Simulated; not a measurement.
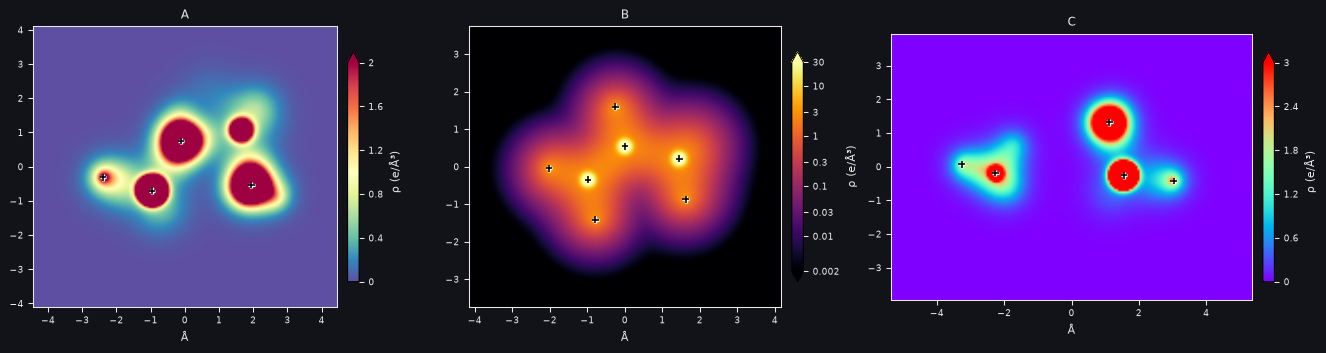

The electron density of 3 systems, each on a plane through atoms (crosses mark nuclei in the plane).

Computed with RKS PBE0-D4/def2-TZVPP.

System 1: H8O2Si2, the plane of atoms O7, Si8 and H10. A transition-state structure; geometry: PBE0-D4/def2-TZVP.

```xyz
12

Si   -0.3494   -0.3053    1.2614
H     1.2472   -0.0322    1.8359
H    -0.1815   -1.7085    1.7430
H    -0.9245    0.6362    2.2461
O    -1.5361   -0.5572    0.0849
H     1.3166    0.4706    0.7765
O     0.5704    0.6407   -0.0151
Si    0.4797    0.5513   -1.6975
H    -2.0756   -1.3351    0.2275
H     1.6747    1.2808   -2.1863
H     0.5385   -0.8596   -2.1370
H    -0.7599    1.2184   -2.1393
```

System 2: HCl···C3H6, the plane of atoms C3, C2 and H4. The product side of a reaction path; geometry: PBE0-D4/def2-TZVP; a saddle point, not a minimum.

```yaml
atoms:
  - { symbol: Cl, position_ang: [-2.5893, 0.9998, 1.1336] }
  - { symbol: C, position_ang: [0.6472, -0.1856, 0.2810] }
  - { symbol: C, position_ang: [0.0644, -1.1966, -0.6424] }
  - { symbol: H, position_ang: [0.9703, -0.5516, 1.2540] }
  - { symbol: C, position_ang: [0.7894, 1.1082, 0.0089] }
  - { symbol: H, position_ang: [1.2259, 1.7937, 0.7261] }
  - { symbol: H, position_ang: [0.4890, 1.5207, -0.9498] }
  - { symbol: H, position_ang: [-1.3331, 0.9273, 0.8188] }
  - { symbol: H, position_ang: [-0.2280, -0.7505, -1.5944] }
  - { symbol: H, position_ang: [0.7817, -1.9989, -0.8397] }
  - { symbol: H, position_ang: [-0.8177, -1.6662, -0.1960] }
```

System 3: H4O2Si···CH4, the plane of atoms H3, Si1 and O5. The product side of a reaction path; geometry: PBE0-D4/def2-TZVP; a saddle point, not a minimum.

```xyz
12

Si   -1.1020    1.1648   -0.2572
C     1.0600   -1.8740    0.5693
H    -2.0422    2.2574   -0.6379
H    -1.8205   -0.0157    0.2616
O    -0.1213    1.6197    0.9719
H     1.0057   -1.5098   -0.4564
O    -0.2320    0.7717   -1.5967
H     1.0249   -1.0266    1.2536
H     0.2156   -2.5346    0.7663
H     1.9904   -2.4233    0.7140
H     0.4791    2.3515    0.8236
H    -0.4578    1.2191   -2.4122
```

Which map belongs to which system?

Panel A is system 1, H8O2Si2: the plane holds O, Si and H. Si–O (1.69 Å): the density is about 1 e/Å³ at the midpoint. Panel B is system 2, HCl···C3H6: the plane holds C and H. C–C (1.33 Å): the density is about 2.4 e/Å³ at the midpoint. Panel C is system 3, H4O2Si···CH4: the plane holds Si, C, H and O. C2···Si1 (3.82 Å): the density falls to about 0.02 e/Å³ on the way; a non-bonded, intermolecular contact.

Run times: 3 timed runs behind this (PBE0-D4/def2-TZVPP; inputs of 11 to 12 atoms) took 1.9 to 3 s of wall time each, on 4 threads of Arm Neoverse V1 or Arm Neoverse V2. Launch command: `dft run in.yaml --threads 4 --pin off --events-out ev --progress --plain --max-ram 9574MiB`. The hosts were shared, and the program was a development build.
